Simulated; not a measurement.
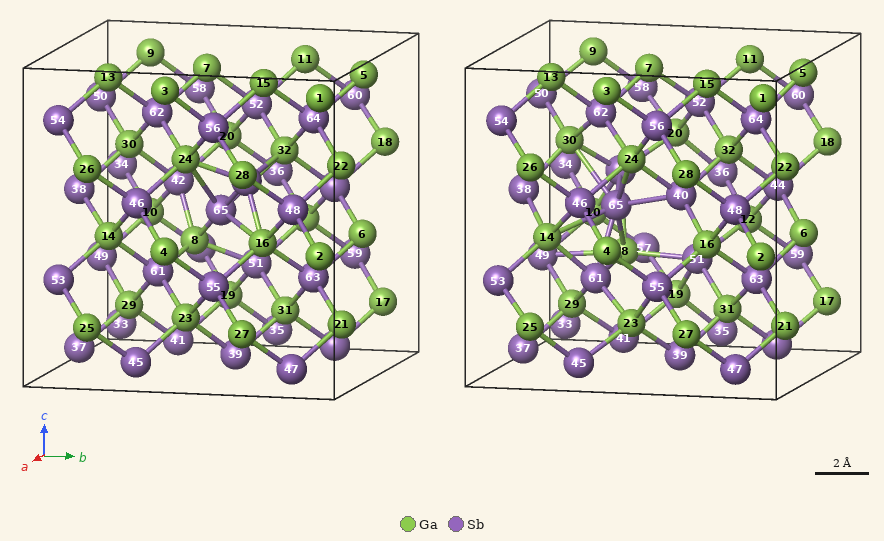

Two geometries of a defect cell of composition Ga$_{32}$Sb$_{33}$ (cell charge −1), drawn at one scale. One is the start of a relaxation, the other its converged end. The picture is a ball-and-stick view of the cell of the calculation (origin shifted), seen slightly off an axis.

These are results of an electronic-structure code, DFT, PBEsol, PAW, plane waves, not measurements. (plane-wave cutoff 420 eV; k-point mesh 1 × 1 × 1; mesh shifted by (0.25, 0.25, 0.25); no spin polarisation; atoms relaxed in a fixed cell; force threshold 0.03 eV/Å; at most 80 steps)

Which one is relaxed?

Answer. The right one is the relaxed one. The largest move is that of a Sb atom, 1.80 Å roughly along −b. By element the largest moves are Sb 1.80 Å, Ga 0.95 Å. The cell stays as it was. Near-neighbour distances that change, for instance: Ga–Sb 3.313 → 4.780 Å, Ga–Sb 3.336 → 4.775 Å, Ga–Sb 4.503 → 3.241 Å, Ga–Sb 4.102 → 3.350 Å. Among the angles between lasting bonds that change: Ga–Sb–Sb 179.8° → 111.6°, Ga–Sb–Sb 84.7° → 120.8°, Sb–Ga–Sb 84.9° → 112.6°. After 18 geometry steps the energy has fallen by 3.899 eV per cell of the calculation. Largest force component: 3.3 eV/Å at the start, 0.015 eV/Å at the end.

Limits of the set-up: the cell is charged, on a uniform background, and energies carry no finite-size correction.

Cost: the PBEsol relaxation behind this (65 atoms in its input) needed 20 s (wall time) on one NVIDIA GB200 GPU, with 8 threads of Arm Neoverse V2. Launch command: `dft run in.yaml --threads 8 --pin off --max-ram 118750MiB --runs-dir r --events-out ev --progress --plain --backend cuda --devices 0, --max-vram 170GiB`. The host was shared with other jobs. The program was a development build.
